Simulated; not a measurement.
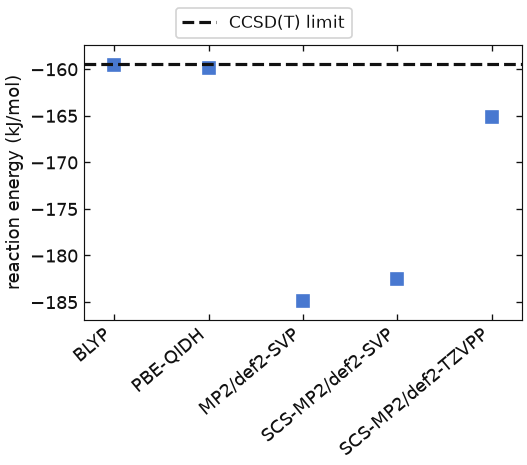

Electronic reaction energy of CH₇BSSi (B[SiH2]CS) + CH₇BN₂ (CB(N)N) → CH₈B₂N₂ (BNB(C)N) + CH₆SSi ([SiH3]CS) (SMILES in brackets) at several levels (functionals in def2-TZVPP unless a basis is named), isolated molecules at PBE0-D4 triple-zeta geometries, minima by their frequencies, no zero-point or thermal terms. The line is frozen-core CCSD(T) at the basis limit (MP2 extrapolated from triple and quadruple zeta, plus CCSD(T) less MP2 in a smaller set). PBE-QIDH holds a correlation term that converges slowly with the basis, so part of the distance to the limit is basis error. No dispersion term is added to PBE-QIDH. The distance of MP2/def2-SVP, SCS-MP2/def2-SVP and SCS-MP2/def2-TZVPP to the limit includes basis error.

What range do the values span, the line included?

From −184.9 kJ/mol (MP2/def2-SVP) to −159.5 kJ/mol (CCSD(T) limit).

Which level comes closest to the line (CCSD(T) limit), and which misses most?

Closest BLYP (−159.6 kJ/mol), against −159.5 kJ/mol; farthest MP2/def2-SVP (−184.9 kJ/mol).

Note: one conformer of each flexible molecule.
